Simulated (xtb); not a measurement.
Run report: SiH2SF2, geometry relaxation (part 1 of 3)

- system: SiH2SF2
- method: GFN2-xTB (xtb 6.7.1 later snapshot)

The geometry comes from this level: PBE0-D4/def2-TZVP.

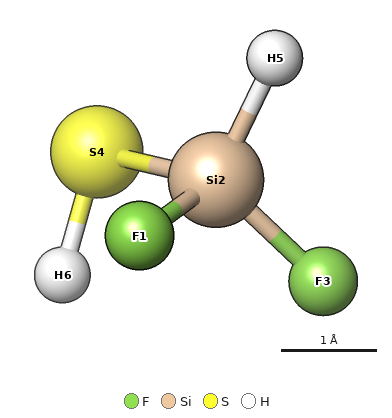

Fig. 1: The input geometry (ball-and-stick view, seen at an oblique angle; atoms are numbered from 1 in the order of the input).

Input (input.xyz):
```
6
F2H2SSi
F     -0.39010000    -1.50370000     0.70360000
Si     0.41330000    -0.30890000     0.04110000
F      0.49150000    -0.66320000    -1.50170000
S     -0.55510000     1.53260000     0.35580000
H      1.76910000    -0.24940000     0.60580000
H     -1.68650000     1.12870000    -0.25070000
```

File .CHRG:
```
0
```

File .UHF:
```
0
```

Hardware: 1 thread of Arm Neoverse V2, 24 GiB of memory available, shared host.

Launched with:
```bash
xtb input.xyz --opt vtight --parallel 1 | tee xtb.out
```

Output:
```
* xtb version 6.7.1
   ID    Z sym.   atoms
    1    9 F      1, 3
    2   14 Si     2
    3   16 S      4
    4    1 H      5, 6

           -------------------------------------------------
          |                Calculation Setup                |
           -------------------------------------------------

          program call               : xtb input.xyz --opt vtight --parallel 1
          coordinate file            : input.xyz
          omp threads                :                     1

           -------------------------------------------------
          |                 G F N 2 - x T B                 |
           -------------------------------------------------

      * Hamiltonian:
        H0-scaling (s, p, d)           1.850000    2.230000    2.230000
        zeta-weighting                 0.500000
      * Dispersion:
        s8                             2.700000
        a1                             0.520000
        a2                             5.000000
        s9                             5.000000
      * Repulsion:
        kExp                           1.500000    1.000000
        rExp                           1.000000
      * Coulomb:
        alpha                          2.000000
        third order                    shell-resolved
        anisotropic                    true
        a3                             3.000000
        a5                             4.000000
        cn-shift                       1.200000
        cn-exp                         4.000000
        max-rad                        5.000000

          ...................................................
          :                      SETUP                      :
          :.................................................:
          :  # basis functions                  30          :
          :  # atomic orbitals                  28          :
          :  # shells                           12          :
          :  # electrons                        26          :
          :  max. iterations                   250          :
          :  Hamiltonian                  GFN2-xTB          :
          :  restarted?                      false          :
          :  GBSA solvation                  false          :
          :  PC potential                    false          :
          :  electronic temp.          300.0000000     K    :
          :  accuracy                    1.0000000          :
          :  -> integral cutoff          0.2500000E+02      :
          :  -> integral neglect         0.1000000E-07      :
          :  -> SCF convergence          0.1000000E-05 Eh   :
          :  -> wf. convergence          0.1000000E-03 e    :
          :  Broyden damping             0.4000000          :
          :  net charge                          0          :
          :  unpaired electrons                  0          :
          ...................................................

 iter      E             dE          RMSdq      gap      omega  full diag
   1    -15.5782320 -0.155782E+02  0.880E+00    6.23       0.0  T
   2    -15.6508593 -0.726273E-01  0.363E+00    5.64       1.0  T
   3    -15.6550076 -0.414827E-02  0.225E+00    5.63       1.0  T
   4    -15.6602951 -0.528750E-02  0.875E-01    5.44       1.0  T
   5    -15.6593518  0.943278E-03  0.842E-01    5.57       1.0  T
   6    -15.6611787 -0.182685E-02  0.156E-01    5.49       1.0  T
   7    -15.6611786  0.103174E-06  0.970E-02    5.51       1.0  T
   8    -15.6612035 -0.248861E-04  0.223E-02    5.50       1.8  T
   9    -15.6612046 -0.118393E-05  0.866E-03    5.50       4.7  T
  10    -15.6612048 -0.181896E-06  0.252E-03    5.50      16.2  T
  11    -15.6612048 -0.186395E-07  0.220E-04    5.50     185.8  T
  12    -15.6612048 -0.863665E-10  0.580E-05    5.50     704.2  T

   *** convergence criteria satisfied after 12 iterations ***

         #    Occupation            Energy/Eh            Energy/eV
      -------------------------------------------------------------
         1        2.0000           -0.9165439             -24.9404
       ...           ...                  ...                  ...
         7        2.0000           -0.5522957             -15.0287
         8        2.0000           -0.5407548             -14.7147
         9        2.0000           -0.5336044             -14.5201
        10        2.0000           -0.5184483             -14.1077
        11        2.0000           -0.4999238             -13.6036
        12        2.0000           -0.4501261             -12.2486
        13        2.0000           -0.4061762             -11.0526 (HOMO)
        14                         -0.2041015              -5.5539 (LUMO)
        15                         -0.1895062              -5.1567
        16                         -0.1874585              -5.1010
        17                         -0.1542454              -4.1972
        18                         -0.0572183              -1.5570
       ...                                ...                  ...
        28                          0.9877593              26.8783
      -------------------------------------------------------------
                  HL-Gap            0.2020747 Eh            5.4987 eV
             Fermi-level           -0.3051389 Eh           -8.3033 eV

 SCC (total)                   0 d,  0 h,  0 min,  0.003 sec
 SCC setup                      ...        0 min,  0.000 sec (  1.389%)
 Dispersion                     ...        0 min,  0.000 sec (  0.414%)
 classical contributions        ...        0 min,  0.000 sec (  0.106%)
 integral evaluation            ...        0 min,  0.000 sec ( 14.999%)
 iterations                     ...        0 min,  0.002 sec ( 58.263%)
 molecular gradient             ...        0 min,  0.001 sec ( 23.007%)
 printout                       ...        0 min,  0.000 sec (  1.567%)

         :::::::::::::::::::::::::::::::::::::::::::::::::::::
         ::                     SUMMARY                     ::
         :::::::::::::::::::::::::::::::::::::::::::::::::::::
         :: total energy             -15.604373953858 Eh    ::
         :: gradient norm              0.034353850080 Eh/a0 ::
         :: HOMO-LUMO gap              5.498733093327 eV    ::
         ::.................................................::
         :: SCC energy               -15.661204221443 Eh    ::
         :: -> isotropic ES            0.042262508428 Eh    ::
         :: -> anisotropic ES          0.000947958723 Eh    ::
         :: -> anisotropic XC         -0.000677837792 Eh    ::
         :: -> dispersion             -0.003291851903 Eh    ::
         :: repulsion energy           0.056830267585 Eh    ::
         :: add. restraining           0.000000000000 Eh    ::
         :: total charge              -0.000000000000 e     ::
         :::::::::::::::::::::::::::::::::::::::::::::::::::::

      -----------------------------------------------------------
     |                   =====================                   |
     |                        A N C O P T                        |
     |                   =====================                   |
     |               Approximate Normal Coordinate               |
     |                Rational Function Optimizer                |
      -----------------------------------------------------------

          ...................................................
          :                      SETUP                      :
          :.................................................:
          :   optimization level         verytight          :
          :   max. optcycles                   200          :
          :   ANC micro-cycles                  20          :
          :   degrees of freedom                12          :
          :.................................................:
          :   RF solver                   davidson          :
          :   write xtbopt.log                true          :
          :   linear?                        false          :
          :   energy convergence         0.1000000E-06 Eh   :
          :   grad. convergence          0.2000000E-03 Eh/α :
          :   maximum RF displ.          1.0000000          :
          :   Hlow (freq-cutoff)         0.1000000E-01      :
          :   Hmax (freq-cutoff)         5.0000000          :
          :   S6 in model hess.         20.0000000          :
          ...................................................

generating ANC from exact Hessian ...
Using Lindh-Hessian (1995)
 Shifting diagonal of input Hessian by    6.7907190760323520E-003
 Lowest  eigenvalues of input Hessian
    0.000000    0.000000    0.000000    0.000000    0.000000    0.000000
    0.010000    0.011165    0.018305    0.031513    0.065837    0.078056
    0.157560    0.270803    0.512505    0.789541    1.595881    1.917261
 Highest eigenvalues
    0.157560    0.270803    0.512505    0.789541    1.595881    1.917261

........................................................................
.............................. CYCLE    1 ..............................
........................................................................

 iter      E             dE          RMSdq      gap      omega  full diag
   1    -15.6612048 -0.156612E+02  0.183E-05    5.50       0.0  T
   2    -15.6612048 -0.353495E-12  0.580E-06    5.50    7040.6  T
   3    -15.6612048 -0.120792E-12  0.650E-06    5.50    6281.2  T
     SCC iter.                  ...        0 min,  0.001 sec
     gradient                   ...        0 min,  0.001 sec
 * total energy  :   -15.6043740 Eh     change       -0.3861800E-11 Eh
   gradient norm :     0.0343539 Eh/α   predicted     0.0000000E+00 (-100.00%)
   displ. norm   :     0.2580616 α      lambda       -0.2835584E-02
   maximum displ.:     0.1960722 α      in ANC's #3, #2, #9, ...

........................................................................
.............................. CYCLE    2 ..............................
........................................................................

 iter      E             dE          RMSdq      gap      omega  full diag
   1    -15.6619052 -0.156619E+02  0.720E-01    5.37       0.0  T
   2    -15.6619782 -0.729638E-04  0.495E-01    5.30       1.0  T
   3    -15.6619638  0.143421E-04  0.216E-01    5.32       1.0  T
   4    -15.6619829 -0.190362E-04  0.131E-01    5.28       1.0  T
   5    -15.6620058 -0.229723E-04  0.250E-02    5.31       1.6  T
   6    -15.6620059 -0.729667E-07  0.109E-02    5.31       3.7  T
   7    -15.6620059 -0.218716E-07  0.300E-03    5.31      13.6  T
   8    -15.6620059 -0.143009E-08  0.175E-03    5.31      23.3  T
   9    -15.6620059 -0.159001E-08  0.287E-04    5.31     142.0  T
  10    -15.6620059 -0.300417E-10  0.526E-05    5.31     776.4  T
     SCC iter.                  ...        0 min,  0.001 sec
     gradient                   ...        0 min,  0.001 sec
 * total energy  :   -15.6052177 Eh     change       -0.8437920E-03 Eh
   gradient norm :     0.0127284 Eh/α   predicted    -0.1512212E-02 (  79.22%)
   displ. norm   :     0.1810579 α      lambda       -0.1158149E-02
   maximum displ.:     0.1578254 α      in ANC's #2, #3, #5, ...

........................................................................
.............................. CYCLE    3 ..............................
........................................................................

 iter      E             dE          RMSdq      gap      omega  full diag
   1    -15.6640999 -0.156641E+02  0.491E-01    5.51       0.0  T
   2    -15.6641138 -0.138849E-04  0.315E-01    5.54       1.0  T
   3    -15.6641080  0.580450E-05  0.121E-01    5.53       1.0  T
   4    -15.6641130 -0.497087E-05  0.543E-02    5.55       1.0  T
   5    -15.6641188 -0.585551E-05  0.107E-02    5.53       3.8  T
   6    -15.6641188 -0.103241E-07  0.434E-03    5.53       9.4  T
   7    -15.6641189 -0.105636E-07  0.123E-03    5.53      33.1  T
   8    -15.6641189 -0.714159E-09  0.345E-04    5.53     118.4  T
   9    -15.6641189 -0.115143E-10  0.140E-04    5.53     291.1  T
     SCC iter.                  ...        0 min,  0.001 sec
     gradient                   ...        0 min,  0.001 sec
 * total energy  :   -15.6057556 Eh     change       -0.5378692E-03 Eh
   gradient norm :     0.0088294 Eh/α   predicted    -0.5980579E-03 (  11.19%)
   displ. norm   :     0.0344311 α      lambda       -0.1822855E-03
   maximum displ.:     0.0196688 α      in ANC's #3, #5, #8, ...

........................................................................
.............................. CYCLE    4 ..............................
........................................................................

 iter      E             dE          RMSdq      gap      omega  full diag
   1    -15.6641580 -0.156642E+02  0.113E-01    5.58       0.0  T
   2    -15.6641609 -0.284784E-05  0.817E-02    5.60       1.0  T
   3    -15.6641612 -0.348005E-06  0.463E-02    5.60       1.0  T
   4    -15.6641607  0.550350E-06  0.205E-02    5.60       2.0  T
   5    -15.6641615 -0.773740E-06  0.487E-03    5.60       8.4  T
   6    -15.6641615 -0.228219E-08  0.117E-03    5.60      34.9  T
   7    -15.6641615 -0.330676E-09  0.480E-04    5.60      85.1  T
   8    -15.6641615 -0.487255E-10  0.245E-04    5.60     166.8  T
     SCC iter.                  ...        0 min,  0.001 sec
     gradient                   ...        0 min,  0.001 sec
 * total energy  :   -15.6058706 Eh     change       -0.1149473E-03 Eh
   gradient norm :     0.0040331 Eh/α   predicted    -0.9125079E-04 ( -20.62%)
   displ. norm   :     0.0412934 α      lambda       -0.9951632E-04
   maximum displ.:     0.0253894 α      in ANC's #7, #2, #3, ...

........................................................................
.............................. CYCLE    5 ..............................
........................................................................

 iter      E             dE          RMSdq      gap      omega  full diag
   1    -15.6636862 -0.156637E+02  0.170E-01    5.58       0.0  T
   2    -15.6636873 -0.111449E-05  0.109E-01    5.59       1.0  T
   3    -15.6636875 -0.122012E-06  0.249E-02    5.59       1.6  T
   4    -15.6636874  0.374145E-07  0.108E-02    5.60       3.8  T
   5    -15.6636877 -0.254387E-06  0.340E-03    5.59      12.0  T
   6    -15.6636877 -0.464717E-08  0.908E-04    5.59      45.0  T
   7    -15.6636877 -0.482837E-09  0.387E-04    5.59     105.4  T
     SCC iter.                  ...        0 min,  0.001 sec
     gradient                   ...        0 min,  0.001 sec
 * total energy  :   -15.6059423 Eh     change       -0.7172551E-04 Eh
   gradient norm :     0.0024561 Eh/α   predicted    -0.4984311E-04 ( -30.51%)
   displ. norm   :     0.0377390 α      lambda       -0.5519424E-04
   maximum displ.:     0.0265931 α      in ANC's #7, #2, #3, ...

........................................................................
.............................. CYCLE    6 ..............................
........................................................................

 iter      E             dE          RMSdq      gap      omega  full diag
   1    -15.6633382 -0.156633E+02  0.180E-01    5.54       0.0  T
   2    -15.6633390 -0.789002E-06  0.115E-01    5.55       1.0  T
   3    -15.6633391 -0.135311E-06  0.190E-02    5.55       2.2  T
   4    -15.6633391 -0.715246E-08  0.762E-03    5.55       5.4  T
   5    -15.6633393 -0.135851E-06  0.304E-03    5.55      13.4  T
   6    -15.6633393 -0.566023E-08  0.807E-04    5.55      50.6  T
   7    -15.6633393 -0.527317E-09  0.272E-04    5.55     150.3  T
     SCC iter.                  ...        0 min,  0.001 sec
     gradient                   ...        0 min,  0.001 sec
 * total energy  :   -15.6059731 Eh     change       -0.3078090E-04 Eh
   gradient norm :     0.0018736 Eh/α   predicted    -0.2763580E-04 ( -10.22%)
   displ. norm   :     0.0084191 α      lambda       -0.4931860E-05
   maximum displ.:     0.0061532 α      in ANC's #7, #8, #9, ...

........................................................................
.............................. CYCLE    7 ..............................
........................................................................
```

Timing: the xtb run behind this (6 atoms in its input) took 0.04 s of wall time on one thread of Arm Neoverse V2. The machine was shared, so the time is rough.
